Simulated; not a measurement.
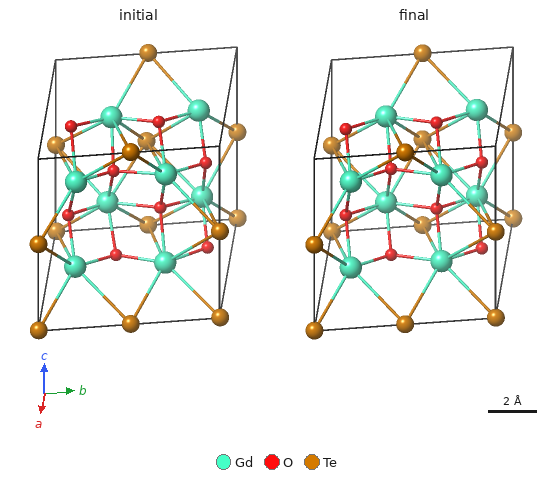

The structure of solid Gd2TeO2 (a generated structure, set up in P1) before (left) and after (right) a relaxation, at one scale.

Style: ball-and-stick. Shown: the cell of the calculation, from a free direction.

Level of theory: DFT PBEsol+U, scalar-relativistic, plane waves, PAW. Settings: plane-wave cutoff 420 eV; k-point mesh 2 × 2 × 2; occupations gaussian; smearing width 0.02 eV; mesh shifted by (0.5, 0.5, 0.5); U Gd 3.0 eV; collinear spin; atoms relaxed in a fixed cell; force threshold 0.03 eV/Å; at most 25 steps.

Q: Summarise the run.

A: Over 2 accepted moves (3 points after the start) the energy falls by 44.1 meV per atom. The largest force component goes from 2.2 to 0.024 eV/Å. 1 step only repeated the SCF at the same geometry. The atom that moves furthest is an O atom (0.13 Å along [0 −1 −2]). By element the largest moves are O 0.13 Å, Gd 0.11 Å, Te 0.10 Å. The cell stays as it was. Near-neighbour distances that change, for instance: Gd–Gd 3.427 → 3.564 Å, Gd–O 2.126 → 2.257 Å, Gd–Te 3.547 → 3.425 Å, Gd–O 2.383 → 2.262 Å. Bond angles that change, for instance: Gd–O–Gd 96.6° → 104.1°, Gd–O–Gd 109.2° → 104.3°, Gd–O–Gd 99.1° → 104.1°. Within 0.06 Å the space group is P1 at the start and I4/mmm at the end; at a tighter tolerance small leftover displacements or strains of the cell lower it.

The PBEsol+U relaxation behind this (20 atoms in its input) needed 87 s on 8 threads of Arm Neoverse V1, with a peak memory of 2.8 GiB. Command: `dft run input.yaml --threads 8 --pin off --max-ram 14336MiB --backend cpu --events-out ev --progress --plain --runs-dir out`. The host was shared, so the time is rough. The program was a development build.
